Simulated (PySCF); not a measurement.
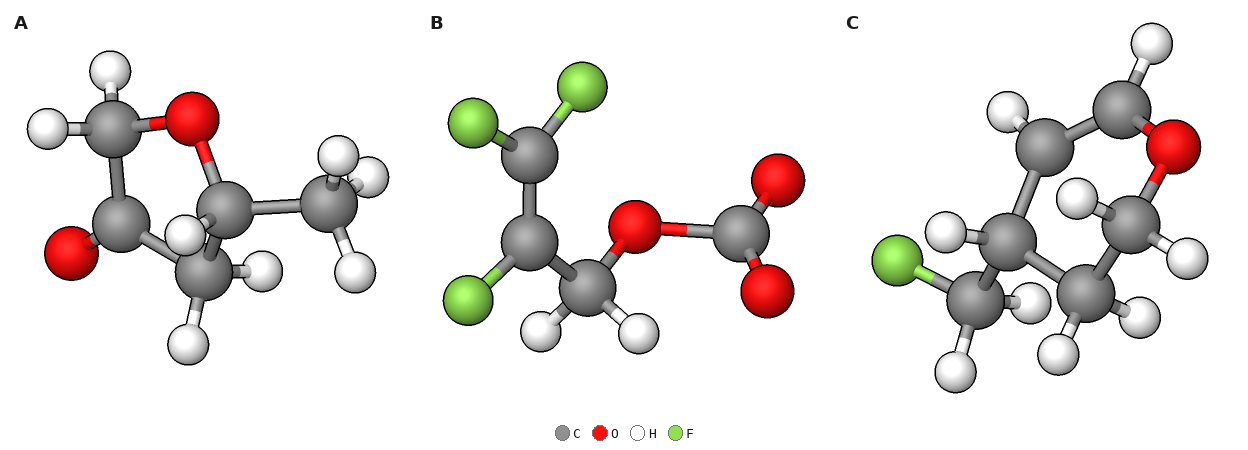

Source: calculation with PySCF.

```xyz
17
charge 0, multiplicity 1
F     3.0232   -0.0669    0.0338
C     1.8772   -0.5731    0.5949
C     0.6633   -0.2313   -0.2694
C     0.3955    1.2496   -0.2461
C    -0.8326    1.7394   -0.1483
O    -1.9789    1.0125   -0.1233
C    -1.8146   -0.3575   -0.4327
C    -0.5832   -0.9585    0.2402
H     1.7935   -0.1337    1.5941
H     2.0178   -1.6566    0.6713
H     0.8918   -0.5524   -1.2939
H     1.2458    1.9087   -0.2804
H    -1.0428    2.7964   -0.0783
H    -1.7286   -0.4697   -1.5226
H    -2.7303   -0.8501   -0.0977
H    -0.5351   -2.0268    0.0286
H    -0.6690   -0.8180    1.3199
```

Which picture belongs to the input above?

C. The file holds C6H9FO, `FC[C@@H]1C=COCC1`.

Time and hardware: 3 timed runs behind this (inputs of 12 to 17 atoms) took 30 to 69 s of wall time each, on one thread (processor not recorded).
